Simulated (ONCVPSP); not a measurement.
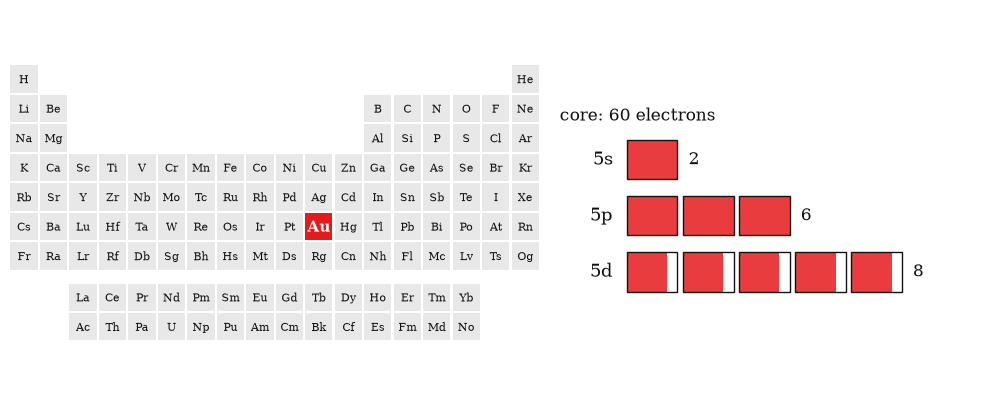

Figure 1. Left, the place of gold in the periodic table; right, the valence shells of the reference configuration: a box for each of the 2l + 1 orbitals, shaded by the share of the shell that is filled, with the electron count at the right.

## Run report: Au, pseudopotential generation

- system: gold (Au, Z = 79), core [Kr] 4d10 4f14, reference valence 5s2 5p6 5d8 (an ion of charge +3), valence charge 19.
- method: ONCV potential, PBE, fully relativistic, made with ONCVPSP 4.0.1

The input:
```
# ATOM AND REFERENCE CONFIGURATION
# atsym  z   nc   nv     iexc    psfile
  Au 79.00   10    3        4      upf
#
#   n    l    f
    1    0    2.00
    2    0    2.00
    2    1    6.00
    3    0    2.00
    3    1    6.00
    3    2   10.00
    4    0    2.00
    4    1    6.00
    4    2   10.00
    4    3   14.00
    5    0    2.00
    5    1    6.00
    5    2    8.00
#
# PSEUDOPOTENTIAL AND OPTIMIZATION
# lmax
    2
#
#   l,   rc,      ep,       ncon, nbas, qcut
    0    1.15    0.00    3    6   12.60
    1    1.05    0.00    3    8    8.60
    2    2.15    0.00    5   10    8.50
#
# LOCAL POTENTIAL
# lloc, lpopt,  rc(5),   dvloc0
    4    5    1.05    1.00
#
# VANDERBILT-KLEINMAN-BYLANDER PROJECTORs
# l, nproj, debl
    0    3    3.00
    1    2    1.80
    2    1    2.50
#
# MODEL CORE CHARGE
# icmod, fcfact, rcfact
    2    0.60    1.10
#
# LOG DERIVATIVE ANALYSIS
# epsh1, epsh2, depsh
   -7.00    5.00    0.04
#
# OUTPUT GRID
# rlmax, drl
    6.00    0.01
#
# TEST CONFIGURATIONS
# ncnf
    4
# nvcnf
#   n    l    f
    4
    5    0    2.00
    5    1    6.00
    5    2   10.00
    6    0    1.00
#
    3
    5    0    2.00
    5    1    6.00
    5    2   10.00
#
    3
    5    0    2.00
    5    1    6.00
    5    2    9.00
#
    5
    5    0    2.00
    5    1    6.00
    5    2    9.00
    6    0    1.00
    6    1    1.00
#
```

Run as:
```bash
oncvpspr.x < Au.dat > Au.out
```

Log (extracts):
```
ONCVPSP  (Optimized Norm-Conservinng Vanderbilt PSeudopotential)
relativistic version 4.0.1

#   n    l    f        energy (Ha)
    1    0    2.00    -2.9654214D+03
    2    0    2.00    -5.2389244D+02
    2    1    6.00    -4.3488427D+02    -5.0235290D+02
    3    0    2.00    -1.2466571D+02
    3    1    6.00    -1.0011129D+02    -1.1500021D+02
    3    2   10.00    -8.0901910D+01    -8.4101170D+01
    4    0    2.00    -2.8110119D+01
    4    1    6.00    -2.0419847D+01    -2.3990288D+01
    4    2   10.00    -1.3024588D+01    -1.3689418D+01
    4    3   14.00    -4.2542674D+00    -4.3944348D+00
    5    0    2.00    -5.3041393D+00
    5    1    6.00    -3.3474553D+00    -3.9633981D+00
    5    2    8.00    -1.4651629D+00    -1.5331316D+00

Reference configufation results
  iterations    19
  all-electron total energy (Ha)   -1.90457249D+04

Begin loop to  construct optimized pseudo wave functions
and semi-local pseudopoentials for all angular momenta

WARNING wellstate: negative energy specified for n= 6 l=  0
WARNING scattering state with energy  0.25000000
WARNING will be used for the first projector

   Wellstate for l =  0  n =  8 kap= -1
     eigenvalue =   0.2500
     asymptotic potential =   0.7500
     half-point radius =  4.8726

   Wellstate for l =  0  n =  9 kap= -1
     eigenvalue =   3.2500
     asymptotic potential =   3.7500
     half-point radius =  3.2079

Calculating optimized projector #   1

 for l=   0

    Fraction of norm inside rc  0.793257
    Optimizing pswf for qcut=  12.59 a_B^-1,  ecut=  79.30 Ha
    Residual kinetic energy error=  1.38D-07 Ha
 ERROR pspot:  first pseudo wave function has node,          program will stop
 ERROR pspot: try changing psp parameters for this l
```

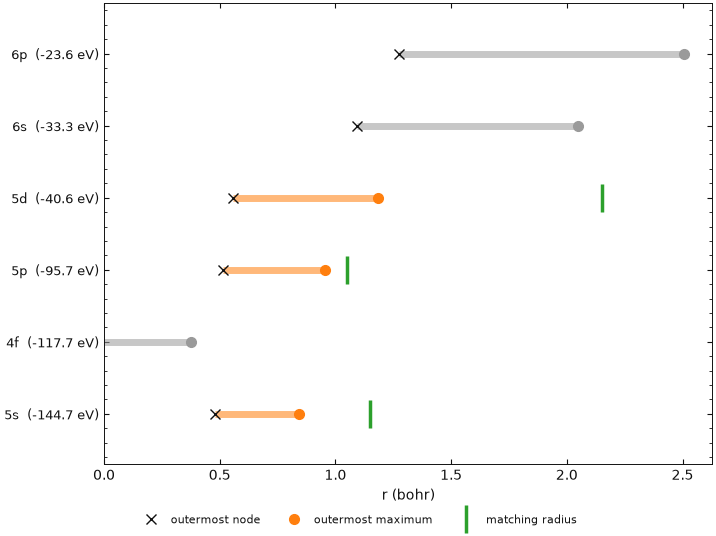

Figure 2. Outer shells of the all-electron reference atom: each bar runs from the outermost node (or the nucleus) to the outermost maximum of u(r); the tick is the radius chosen for the pseudo-wave. Shells without a tick have no pseudo-wave of their own. Levels, nodes and maxima are from ld1.x, scalar-relativistic.

- Radii against the shells: 5s: 1.15 bohr, outside the maximum; 5p: 1.05 bohr, outside the maximum; 5d: 2.15 bohr, outside the maximum.

What the run reported:

```tsv
quantity	value
outcome	ended with an error
hardware	1 CPU thread, shared host
```

Diagnosis:

The generator stopped with the message “ERROR pspot: first pseudo wave function has node, program will stop”. In words: the optimised pseudo-wave of the first projector has a node, so the radial equation cannot be inverted for a potential. It was at work on the s channel when it stopped.

The ONCVPSP run behind this lasted 0.4 s of wall time on one thread (processor not recorded).
